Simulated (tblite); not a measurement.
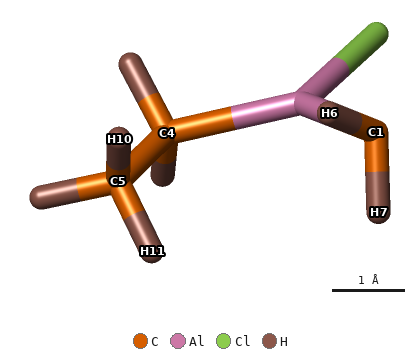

*The structure as given in the input (stick view, seen at an oblique angle; atoms are numbered from 1 in the order of the input). Sticks mark near contacts.*

**C₃H₇AlCl: geometry relaxation (part 1 of 2)**

The run: geometry relaxation of C₃H₇AlCl, multiplicity 2, SMILES [CH2][Al]([Cl])[CH2]C. Method and program: GFN2-xTB geometry optimisation, gas phase (tblite 0.8.0).

What the program printed
```
step      E/eV     max force
  0    -423.12560    2.777
  1    -423.31580    1.704
  2    -423.42688    0.608
  3    -423.44513    0.471
  4    -423.48372    0.502
  5    -423.50341    0.462
  6    -423.52456    0.371
  7    -423.53215    0.258
  8    -423.53635    0.165
  9    -423.53938    0.160
 10    -423.54257    0.173
 11    -423.54565    0.191
 12    -423.54900    0.141
 13    -423.55265    0.177
 14    -423.55682    0.181
 15    -423.56128    0.255
 16    -423.56543    0.215
 17    -423.56891    0.159
 18    -423.57202    0.148
 19    -423.57447    0.106
 20    -423.57609    0.100
 21    -423.57743    0.094
 22    -423.57901    0.126
 23    -423.58097    0.135
 24    -423.58292    0.149
 25    -423.58457    0.189
 26    -423.58657    0.154
 27    -423.59024    0.172
 28    -423.59431    0.232
 29    -423.59875    0.208
 30    -423.60128    0.103
 31    -423.60246    0.093
 32    -423.60321    0.102
 33    -423.60423    0.112
 34    -423.60532    0.076
 35    -423.60621    0.047
 36    -423.60642    0.048
 37    -423.60724    0.073
 38    -423.60806    0.106
 39    -423.60934    0.134
 40    -423.61065    0.128
 41    -423.61235    0.107
 42    -423.61468    0.196
 43    -423.61793    0.328
 44    -423.62184    0.325
 45    -423.62780    0.240
 46    -423.63254    0.169
 47    -423.63462    0.191
 48    -423.63791    0.182
 49    -423.64229    0.107
 50    -423.64102    0.551
 51    -423.65122    0.166
 52    -423.65596    0.102
 53    -423.64760    0.822
 54    -423.66078    0.104
 55    -423.66254    0.080
 56    -423.66197    0.427
 57    -423.66493    0.117
 58    -423.66579    0.127
 59    -423.66897    0.265
 60    -423.67089    0.086
 61    -423.67235    0.092
 62    -423.67414    0.131
 63    -423.67598    0.108
 64    -423.67725    0.194
 65    -423.67799    0.101
 66    -423.67854    0.090
 67    -423.67896    0.069
 68    -423.67955    0.058
 69    -423.68045    0.066
 70    -423.68086    0.065
 71    -423.68121    0.057
 72    -423.68160    0.046
 73    -423.68217    0.047
 74    -423.68267    0.045
 75    -423.68294    0.059
 76    -423.68309    0.028
 77    -423.68317    0.036
 78    -423.68325    0.026
 79    -423.68338    0.042
 80    -423.68350    0.041
 81    -423.68366    0.038
 82    -423.68395    0.041
 83    -423.68442    0.048
 84    -423.68497    0.055
 85    -423.68540    0.057
 86    -423.68569    0.044
 87    -423.68591    0.034
 88    -423.68612    0.036
 89    -423.68632    0.056
 90    -423.68651    0.044
 91    -423.68670    0.030
 92    -423.68681    0.026
 93    -423.68695    0.033
 94    -423.68712    0.049
 95    -423.68726    0.036
 96    -423.68734    0.030
 97    -423.68739    0.018
 98    -423.68743    0.019
 99    -423.68751    0.030
100    -423.68762    0.034
101    -423.68775    0.025
102    -423.68782    0.011
103    -423.68785    0.010
104    -423.68787    0.014
105    -423.68789    0.020
106    -423.68790    0.016
107    -423.68792    0.021
108    -423.68794    0.020
109    -423.68797    0.018
110    -423.68803    0.020
111    -423.68810    0.019
112    -423.68817    0.018
113    -423.68821    0.014
114    -423.68822    0.005
```

Trajectory as extended XYZ (Å, eV, eV/Å), 39 of the 115 frames kept, from step=0 to step=114
```
12
Properties=species:S:1:pos:R:3:forces:R:3 step=0 energy=-423.12560
C     1.3759   -0.3759   -0.0849   -1.4240   0.3150  -0.7490
Al   -0.1550    0.5302    0.7745    2.0100   0.3290   1.8880
Cl    0.2260    1.4701    2.6633   -0.3840  -0.5270  -1.1770
C    -1.9511    0.6623    0.0344   -0.7250  -0.5000   0.5280
C    -2.1566   -0.0198   -1.2960   -0.3630  -0.1710  -1.4280
H     0.9704   -1.3323   -0.4870    0.5280   0.1330   0.1650
H     1.5719    0.2341   -0.9995    0.3710  -0.3340   0.3520
H    -2.6426    0.2461    0.8064    0.1260   0.0560  -0.3260
H    -2.1959    1.7158    0.0038   -0.2460   0.5500  -0.2490
H    -1.9503   -1.0998   -1.2718   -0.0030   0.3630   0.1770
H    -1.4985    0.4093   -2.0841   -0.3270  -0.2180   0.5330
H    -3.1949    0.0901   -1.6755    0.4370   0.0030   0.2860
12
Properties=species:S:1:pos:R:3:forces:R:3 step=3 energy=-423.44513
C     1.3054   -0.3592   -0.1176   -0.3910   0.0650  -0.2550
Al   -0.0810    0.5443    0.8524   -0.2090  -0.0360  -0.0410
Cl    0.2088    1.4522    2.6206   -0.0430   0.2210   0.3650
C    -1.9610    0.6514    0.0416    0.2640   0.0850   0.0620
C    -2.1668   -0.0238   -1.3227    0.0350   0.0970   0.2690
H     0.9965   -1.3361   -0.4822    0.1980  -0.2540  -0.0370
H     1.5970    0.2219   -0.9911    0.3470  -0.0080  -0.1270
H    -2.6477    0.2414    0.7967   -0.0730  -0.0790  -0.1180
H    -2.2057    1.7280   -0.0094   -0.0240  -0.1530  -0.1300
H    -1.9505   -1.0874   -1.2651   -0.0020  -0.0310   0.0430
H    -1.5057    0.4056   -2.0698    0.0290   0.0540  -0.0200
H    -3.1901    0.0920   -1.6694   -0.1300   0.0400  -0.0110
12
Properties=species:S:1:pos:R:3:forces:R:3 step=6 energy=-423.52456
C     1.2090   -0.3456   -0.1918    0.1100  -0.0770  -0.1640
Al   -0.0912    0.5529    0.8900   -0.1890   0.0970  -0.0700
Cl    0.1916    1.4824    2.6646   -0.0210   0.0240   0.0810
C    -1.9340    0.6546    0.0572   -0.3580  -0.0870  -0.0410
C    -2.1650   -0.0144   -1.3023    0.0210  -0.0670  -0.2110
H     1.0485   -1.3808   -0.4870    0.1130   0.0370  -0.0430
H     1.6732    0.2093   -1.0067    0.0950  -0.1360   0.0300
H    -2.6589    0.2281    0.7701    0.0280   0.0620   0.0300
H    -2.2144    1.7119   -0.0371    0.0060   0.0940   0.0740
H    -1.9525   -1.0814   -1.2527   -0.0130   0.0200   0.0270
H    -1.5079    0.4120   -2.0614   -0.0380  -0.0080   0.0650
H    -3.1992    0.1013   -1.6591    0.2460   0.0410   0.2230
12
Properties=species:S:1:pos:R:3:forces:R:3 step=9 energy=-423.53938
C     1.1946   -0.3462   -0.2152   -0.0230   0.0450   0.0750
Al   -0.1082    0.5621    0.8884    0.0360   0.0140  -0.0950
Cl    0.1852    1.4890    2.6779   -0.0410  -0.0840  -0.1300
C    -1.9513    0.6526    0.0547    0.0260   0.0660   0.0380
C    -2.1604   -0.0174   -1.3057    0.0270   0.0060   0.0940
H     1.0699   -1.3893   -0.4929    0.0640   0.0100  -0.0250
H     1.7006    0.1953   -1.0100    0.0970  -0.0650  -0.0050
H    -2.6654    0.2287    0.7704   -0.1350   0.0120   0.0630
H    -2.2173    1.7153   -0.0361   -0.0650   0.0290   0.0450
H    -1.9529   -1.0816   -1.2484    0.0320  -0.0610  -0.0060
H    -1.5077    0.4145   -2.0578    0.0690   0.0170  -0.0320
H    -3.1879    0.1073   -1.6415   -0.0870   0.0110  -0.0210
12
Properties=species:S:1:pos:R:3:forces:R:3 step=12 energy=-423.54900
C     1.1911   -0.3427   -0.2207    0.0940  -0.0340  -0.0990
Al   -0.1167    0.5711    0.8678   -0.0250  -0.0450  -0.0590
Cl    0.1749    1.4779    2.6633    0.0000  -0.0310  -0.0600
C    -1.9680    0.6587    0.0618    0.0530  -0.0040   0.1090
C    -2.1555   -0.0189   -1.3007   -0.0760   0.0600   0.0440
H     1.0938   -1.3894   -0.4998   -0.0070  -0.0040   0.0690
H     1.7333    0.1737   -1.0098    0.0780   0.0320   0.0500
H    -2.6891    0.2351    0.7800    0.0020   0.0630  -0.0880
H    -2.2310    1.7247   -0.0254   -0.0800  -0.0550  -0.0120
H    -1.9480   -1.0883   -1.2463    0.0030   0.1220   0.0220
H    -1.4990    0.4165   -2.0559   -0.0450  -0.0500   0.1200
H    -3.1867    0.1119   -1.6305    0.0010  -0.0550  -0.0950
12
Properties=species:S:1:pos:R:3:forces:R:3 step=15 energy=-423.56128
C     1.1944   -0.3407   -0.2463    0.0740  -0.0180  -0.0710
Al   -0.1274    0.5737    0.8318    0.0330  -0.0920  -0.0030
Cl    0.1607    1.4582    2.6338    0.0690   0.0250   0.0400
C    -1.9825    0.6683    0.0835   -0.1860  -0.0260  -0.1720
C    -2.1610   -0.0106   -1.2823   -0.0520  -0.0130  -0.0720
H     1.1278   -1.3950   -0.4972   -0.0340  -0.0620   0.0680
H     1.7984    0.1510   -1.0027    0.0930   0.0920   0.0280
H    -2.7241    0.2520    0.7801    0.0430  -0.0220   0.0330
H    -2.2642    1.7276   -0.0143   -0.0070   0.0210  -0.0160
H    -1.9413   -1.0773   -1.2369   -0.0420   0.0580   0.1100
H    -1.4936    0.4136   -2.0329   -0.0370   0.0650   0.0900
H    -3.1881    0.1095   -1.6328    0.0470  -0.0290  -0.0350
12
Properties=species:S:1:pos:R:3:forces:R:3 step=18 energy=-423.57202
C     1.2073   -0.3411   -0.2799   -0.0420   0.0290   0.0430
Al   -0.1357    0.5637    0.7984   -0.0330  -0.0120   0.0210
Cl    0.1583    1.4424    2.6100    0.0880  -0.0210  -0.0320
C    -2.0139    0.6759    0.0864    0.0200   0.0460   0.0250
C    -2.1737   -0.0041   -1.2731    0.0010  -0.0300  -0.0390
H     1.1551   -1.4078   -0.4852    0.0310   0.0210  -0.0080
H     1.8720    0.1424   -0.9909    0.0370  -0.0100   0.0540
H    -2.7515    0.2631    0.7846    0.0010  -0.0790   0.0750
H    -2.2969    1.7334   -0.0078    0.0040   0.0660  -0.0370
H    -1.9409   -1.0623   -1.2123   -0.0350  -0.1220   0.0700
H    -1.4919    0.4220   -2.0019    0.0390   0.1150  -0.0850
H    -3.1890    0.1026   -1.6446   -0.1120  -0.0020  -0.0850
12
Properties=species:S:1:pos:R:3:forces:R:3 step=21 energy=-423.57743
C     1.2120   -0.3389   -0.2884   -0.0420   0.0120   0.0300
Al   -0.1430    0.5568    0.7853   -0.0610   0.0390  -0.0110
Cl    0.1707    1.4324    2.5954    0.0900  -0.0230  -0.0150
C    -2.0295    0.6823    0.0873    0.0150  -0.0110   0.0100
C    -2.1811   -0.0040   -1.2755   -0.0170   0.0230   0.0230
H     1.1687   -1.4093   -0.4798    0.0470   0.0420  -0.0230
H     1.9060    0.1390   -0.9767   -0.0030  -0.0340   0.0860
H    -2.7598    0.2602    0.7940    0.0440   0.0100  -0.0350
H    -2.3106    1.7425   -0.0088   -0.0120  -0.0380  -0.0080
H    -1.9463   -1.0653   -1.1939   -0.0370   0.0550  -0.0440
H    -1.4905    0.4367   -1.9951   -0.0720  -0.0580  -0.0020
H    -3.1975    0.0978   -1.6599    0.0480  -0.0170  -0.0120
12
Properties=species:S:1:pos:R:3:forces:R:3 step=24 energy=-423.58292
C     1.2047   -0.3328   -0.2922    0.0630  -0.0350  -0.0810
Al   -0.1621    0.5579    0.7688    0.0690   0.0270  -0.0200
Cl    0.2048    1.4156    2.5748    0.0820   0.0040   0.0380
C    -2.0430    0.6892    0.0904   -0.0810  -0.0230  -0.1230
C    -2.1923   -0.0001   -1.2730   -0.0180  -0.0080  -0.0140
H     1.1958   -1.4039   -0.4787   -0.0270  -0.0240   0.0300
H     1.9474    0.1283   -0.9413   -0.0370   0.0600   0.1260
H    -2.7632    0.2576    0.7992   -0.0240   0.0360  -0.0130
H    -2.3302    1.7462   -0.0118   -0.0450  -0.0250   0.0350
H    -1.9596   -1.0607   -1.1820    0.0140   0.0470  -0.0760
H    -1.5013    0.4428   -1.9906   -0.0190  -0.0940   0.0040
H    -3.2018    0.0902   -1.6799    0.0210   0.0340   0.0930
12
Properties=species:S:1:pos:R:3:forces:R:3 step=27 energy=-423.59024
C     1.2013   -0.3320   -0.3017    0.1060  -0.0470  -0.1050
Al   -0.1717    0.5629    0.7486    0.0180   0.0200  -0.0030
Cl    0.2497    1.3983    2.5576    0.0480  -0.0030  -0.0090
C    -2.0640    0.6937    0.0825    0.0820   0.0420   0.1140
C    -2.2066    0.0027   -1.2731    0.0240  -0.0310  -0.0330
H     1.2187   -1.4063   -0.4736   -0.0390   0.0140   0.0270
H     1.9914    0.1308   -0.8932   -0.0720   0.0400   0.1360
H    -2.7717    0.2608    0.8013   -0.0610  -0.0080  -0.0130
H    -2.3585    1.7474   -0.0100   -0.0590   0.0330  -0.0110
H    -1.9695   -1.0519   -1.1806    0.0270  -0.1310  -0.0320
H    -1.5125    0.4360   -1.9863    0.0830   0.0160  -0.1060
H    -3.2073    0.0878   -1.6877   -0.1590   0.0540   0.0350
12
Properties=species:S:1:pos:R:3:forces:R:3 step=30 energy=-423.60128
C     1.1952   -0.3353   -0.3049    0.0710   0.0160  -0.0510
Al   -0.1783    0.5769    0.7292   -0.0280  -0.0390   0.0240
Cl    0.3407    1.3747    2.5363   -0.0240   0.0030  -0.0770
C    -2.0801    0.7015    0.0749    0.0580   0.0150   0.0710
C    -2.2250    0.0011   -1.2837    0.0360   0.0050   0.0240
H     1.2391   -1.4096   -0.4669   -0.0060   0.0530  -0.0180
H     2.0335    0.1532   -0.8007   -0.0430  -0.0460   0.0820
H    -2.7800    0.2606    0.7998   -0.0060  -0.0280  -0.0560
H    -2.4013    1.7498   -0.0117   -0.0030  -0.0160  -0.0570
H    -1.9855   -1.0565   -1.1944   -0.0470  -0.0320   0.0290
H    -1.5256    0.4204   -2.0050   -0.0190   0.0560  -0.0200
H    -3.2334    0.0935   -1.6890    0.0110   0.0130   0.0490
12
Properties=species:S:1:pos:R:3:forces:R:3 step=33 energy=-423.60423
C     1.1972   -0.3318   -0.3126   -0.0070   0.0070  -0.0020
Al   -0.1877    0.5752    0.7145    0.0590  -0.0590  -0.0470
Cl    0.3791    1.3592    2.5090   -0.0270   0.0420   0.0080
C    -2.0888    0.7083    0.0784   -0.0490  -0.0340  -0.0950
C    -2.2323    0.0031   -1.2822    0.0050   0.0000   0.0100
H     1.2572   -1.4049   -0.4660   -0.0280  -0.0070  -0.0260
H     2.0674    0.1521   -0.7479    0.0130   0.0200   0.0440
H    -2.7888    0.2577    0.7961   -0.0080  -0.0130  -0.0090
H    -2.4260    1.7508   -0.0184    0.0320  -0.0190  -0.0110
H    -2.0006   -1.0576   -1.1891   -0.0070   0.0370   0.0100
H    -1.5360    0.4241   -2.0078   -0.0240  -0.0010   0.0340
H    -3.2414    0.0940   -1.6902    0.0410   0.0270   0.0850
12
Properties=species:S:1:pos:R:3:forces:R:3 step=36 energy=-423.60642
C     1.1966   -0.3322   -0.3232   -0.0050  -0.0080   0.0140
Al   -0.1845    0.5683    0.7100   -0.0120   0.0090  -0.0080
Cl    0.3773    1.3639    2.5033   -0.0250   0.0220  -0.0160
C    -2.0897    0.7068    0.0771    0.0110  -0.0140   0.0210
C    -2.2298    0.0032   -1.2793   -0.0250  -0.0020  -0.0100
H     1.2582   -1.4062   -0.4702   -0.0090  -0.0020  -0.0440
H     2.0786    0.1535   -0.7311    0.0210   0.0030   0.0320
H    -2.7954    0.2553    0.7883    0.0100  -0.0040   0.0180
H    -2.4287    1.7477   -0.0244    0.0470   0.0010   0.0090
H    -2.0040   -1.0575   -1.1870    0.0220   0.0020  -0.0030
H    -1.5387    0.4266   -2.0066    0.0030  -0.0100   0.0040
H    -3.2407    0.1009   -1.6730   -0.0380   0.0040  -0.0190
12
Properties=species:S:1:pos:R:3:forces:R:3 step=39 energy=-423.60934
C     1.1963   -0.3348   -0.3210    0.1200   0.0060  -0.0600
Al   -0.1865    0.5622    0.6991   -0.0140   0.0470   0.1010
Cl    0.3751    1.3779    2.4841   -0.0210   0.0220  -0.0180
C    -2.0881    0.6982    0.0779    0.0070   0.0160  -0.0070
C    -2.2379    0.0019   -1.2802    0.0030  -0.0010   0.0220
H     1.2536   -1.4034   -0.4980   -0.0040  -0.0200  -0.0530
H     2.0976    0.1573   -0.6833   -0.0240  -0.0420   0.0500
H    -2.7955    0.2484    0.7880    0.0000   0.0420   0.0220
H    -2.4104    1.7438   -0.0283   -0.0070   0.0020   0.0590
H    -2.0047   -1.0570   -1.1882   -0.0470  -0.0210  -0.0410
H    -1.5463    0.4255   -2.0069   -0.0300   0.0060  -0.0170
H    -3.2540    0.1102   -1.6594    0.0170  -0.0570  -0.0580
12
Properties=species:S:1:pos:R:3:forces:R:3 step=42 energy=-423.61468
C     1.2128   -0.3383   -0.3139    0.0650   0.0160  -0.0290
Al   -0.1974    0.5588    0.6797    0.1670  -0.0950  -0.0380
Cl    0.3999    1.3967    2.4318    0.0020   0.1060   0.1360
C    -2.0953    0.6881    0.0767   -0.0070   0.0120  -0.0090
C    -2.2630   -0.0001   -1.2820    0.0220  -0.0160  -0.0250
H     1.2555   -1.3956   -0.5613    0.0150   0.0760  -0.0540
H     2.1539    0.1583   -0.5557   -0.0710  -0.1130   0.0430
H    -2.7963    0.2448    0.7976   -0.0270   0.0710  -0.0090
H    -2.3918    1.7413   -0.0216   -0.0960   0.0200   0.0580
H    -2.0237   -1.0580   -1.1968   -0.0890  -0.0400  -0.0390
H    -1.5743    0.4231   -2.0118   -0.0300   0.0300  -0.0230
H    -3.2810    0.1111   -1.6588    0.0490  -0.0670  -0.0110
12
Properties=species:S:1:pos:R:3:forces:R:3 step=45 energy=-423.62780
C     1.2327   -0.3464   -0.3206   -0.0190   0.2030   0.1260
Al   -0.1841    0.5450    0.6758    0.0770  -0.0370  -0.0640
Cl    0.3959    1.4482    2.4044    0.0040   0.0580   0.0820
C    -2.0929    0.6799    0.0800    0.0360  -0.0430   0.0170
C    -2.2738   -0.0054   -1.2798   -0.0750  -0.0060  -0.0750
H     1.2617   -1.3733   -0.6515   -0.0050  -0.1320  -0.1160
H     2.2064    0.1292   -0.4333   -0.0070  -0.0700   0.0080
H    -2.8050    0.2567    0.8016    0.0180  -0.0270   0.0050
H    -2.3800    1.7384   -0.0016   -0.0350   0.0030  -0.0500
H    -2.0618   -1.0716   -1.2182    0.0920   0.0380   0.0410
H    -1.6089    0.4301   -2.0241    0.0620  -0.0410   0.0310
H    -3.2910    0.0996   -1.6490   -0.1490   0.0540  -0.0060
12
Properties=species:S:1:pos:R:3:forces:R:3 step=48 energy=-423.63791
C     1.2472   -0.3574   -0.3055    0.1110  -0.1060  -0.0270
Al   -0.1692    0.5312    0.6760   -0.0400   0.0730   0.1040
Cl    0.3478    1.5198    2.3840    0.0140  -0.0170  -0.0190
C    -2.0774    0.6558    0.0843   -0.0200   0.0240  -0.0640
C    -2.2926   -0.0113   -1.2829   -0.0070   0.0220   0.0290
H     1.2465   -1.3462   -0.7625    0.0060   0.1810   0.0170
H     2.2382    0.0972   -0.3384   -0.0160  -0.1190  -0.0150
H    -2.7985    0.2576    0.8116    0.0400  -0.0330  -0.0250
H    -2.3241    1.7288    0.0124   -0.0690  -0.0630  -0.0560
H    -2.0701   -1.0760   -1.2346    0.0080   0.0210   0.0270
H    -1.6305    0.4293   -2.0267    0.0060  -0.0140   0.0000
H    -3.3182    0.1015   -1.6337   -0.0330   0.0320   0.0280
12
Properties=species:S:1:pos:R:3:forces:R:3 step=51 energy=-423.65122
C     1.2700   -0.3720   -0.2757    0.1070   0.1010   0.0770
Al   -0.1639    0.5305    0.6793    0.0170   0.0250  -0.0210
Cl    0.3505    1.5689    2.3531    0.0100  -0.0050   0.0260
C    -2.0728    0.6429    0.0784   -0.0080   0.0030  -0.0450
C    -2.3178   -0.0130   -1.2875    0.0330  -0.0170   0.0140
H     1.2549   -1.2765   -0.8674   -0.0780  -0.0640  -0.0780
H     2.2824    0.0298   -0.2210   -0.0210  -0.0410   0.0250
H    -2.7862    0.2514    0.8164    0.0160  -0.0630  -0.0130
H    -2.3152    1.7137    0.0107   -0.0710   0.0630  -0.0360
H    -2.0919   -1.0767   -1.2439   -0.0380  -0.0170  -0.0010
H    -1.6593    0.4259   -2.0365   -0.0500  -0.0030  -0.0080
H    -3.3514    0.1053   -1.6220    0.0830   0.0180   0.0600
12
Properties=species:S:1:pos:R:3:forces:R:3 step=54 energy=-423.66078
C     1.2901   -0.3814   -0.2484    0.0040   0.0630   0.0420
Al   -0.1586    0.5326    0.6787    0.0330   0.0500  -0.0510
Cl    0.3762    1.5959    2.3306   -0.0230  -0.0130   0.0240
C    -2.0702    0.6383    0.0698    0.0170   0.0330   0.0240
C    -2.3299   -0.0163   -1.2917   -0.0040  -0.0200   0.0030
H     1.2620   -1.2149   -0.9373   -0.0730  -0.0450  -0.0580
H     2.3105   -0.0236   -0.1236    0.0280  -0.0220   0.0370
H    -2.7775    0.2407    0.8117    0.0350  -0.0630  -0.0070
H    -2.3304    1.7057    0.0008   -0.0100   0.0540  -0.0070
H    -2.1184   -1.0826   -1.2535    0.0070  -0.0140  -0.0050
H    -1.6862    0.4228   -2.0533   -0.0360  -0.0270   0.0100
H    -3.3685    0.1131   -1.5999    0.0230   0.0050  -0.0110
12
Properties=species:S:1:pos:R:3:forces:R:3 step=57 energy=-423.66493
C     1.3031   -0.3886   -0.2304   -0.0270  -0.0440  -0.0910
Al   -0.1524    0.5370    0.6765    0.0280   0.0530  -0.0500
Cl    0.3828    1.6160    2.3184   -0.0360  -0.0170   0.0190
C    -2.0669    0.6363    0.0661    0.0090   0.0280   0.0120
C    -2.3390   -0.0188   -1.2933    0.0000  -0.0070   0.0160
H     1.2638   -1.1700   -0.9858   -0.0510   0.0790   0.0690
H     2.3297   -0.0660   -0.0649    0.0120  -0.0340   0.0340
H    -2.7690    0.2316    0.8102    0.0500  -0.0410   0.0000
H    -2.3370    1.7022   -0.0040    0.0170   0.0290   0.0190
H    -2.1323   -1.0859   -1.2592    0.0110  -0.0180   0.0030
H    -1.7038    0.4190   -2.0615   -0.0130  -0.0180  -0.0050
H    -3.3798    0.1173   -1.5885    0.0000  -0.0100  -0.0270
```

Timing: the GFN2-xTB geometry optimisation behind this (12 atoms in its input) needed 1.1 s of wall time on one thread of Arm Neoverse N1. The host was shared, so the time is rough.
